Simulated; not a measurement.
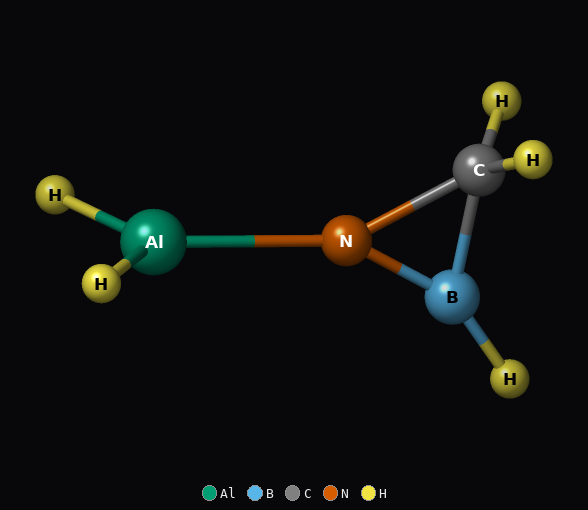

Starting geometry of the run.

Input:

```yaml
crystal:
  periodic: [false, false, false]
  atoms:
    - {symbol: Al, position_ang: [-0.842747, 1.639521, -0.988607]}
    - {symbol: B, position_ang: [-0.135696, -0.817497, 1.150822]}
    - {symbol: C, position_ang: [0.959108, -1.162933, 0.273847]}
    - {symbol: N, position_ang: [-0.097102, 0.018176, 0.093162]}
    - {symbol: H, position_ang: [-1.921892, 1.426632, -2.137705]}
    - {symbol: H, position_ang: [-0.291624, 3.110672, -0.738934]}
    - {symbol: H, position_ang: [0.867209, -2.085124, -0.298317]}
    - {symbol: H, position_ang: [1.967396, -0.959022, 0.631614]}
    - {symbol: H, position_ang: [-0.558740, -1.222162, 2.140661]}
basis:
  gaussian: {orbitals: def2-SVP}
hamiltonian: {xc: pbe, dispersion: d4}
relax: {f_tol: 0.03, max_steps: 250}
```

It was started with:

```sh
dft run in.yaml --threads 2 --pin off --events-out ev --progress --plain --max-ram 4352MiB
```

What the program printed (its end):

```
mean field -9868.50042011 eV, -362.6607013293 hartree, gradient 3.1e-5 eV, S^2 0.000000; 1 other end points of the search recorded, 0 dependent functions left out
the calculation of the forces begins
reference -9868.50046183 eV, -362.6607028625 hartree; 18, 18 occupied and 67, 67 virtual orbitals, 967 factors
Total energy: -9868.65547418 eV, -362.6663994611 hartree
Atom 0 at    -0.601838     1.469842    -0.860442 Å, force     0.012117     0.013255    -0.009582 eV/Å
Atom 1 at     0.026616    -0.627219     1.367298 Å, force     0.022682    -0.013242    -0.008987 eV/Å
Atom 2 at     0.641740    -1.239654     0.086634 Å, force    -0.007194     0.014441     0.011730 eV/Å
Atom 3 at    -0.071969     0.094601     0.188914 Å, force    -0.017881    -0.020906    -0.011520 eV/Å
Atom 4 at    -0.252915     1.395379    -2.415509 Å, force    -0.004991     0.000845     0.016456 eV/Å
Atom 5 at    -1.383036     2.666811    -0.154070 Å, force     0.001279    -0.004516    -0.004878 eV/Å
Atom 6 at     0.123396    -2.024879    -0.497202 Å, force     0.003022     0.003437     0.001913 eV/Å
Atom 7 at     1.727815    -1.192120    -0.123586 Å, force    -0.003550     0.000750    -0.000971 eV/Å
Atom 8 at    -0.263896    -0.594497     2.534506 Å, force    -0.005483     0.005937     0.005840 eV/Å
Dipole moment:     0.008165     0.018631    -0.095828 e Å
```

Time and hardware: a run of the calculation behind this (9 atoms in its input) took 48 s of wall time on 2 threads of Intel Xeon Platinum 8259CL. The host was shared, so the time is rough. The program was a development build.
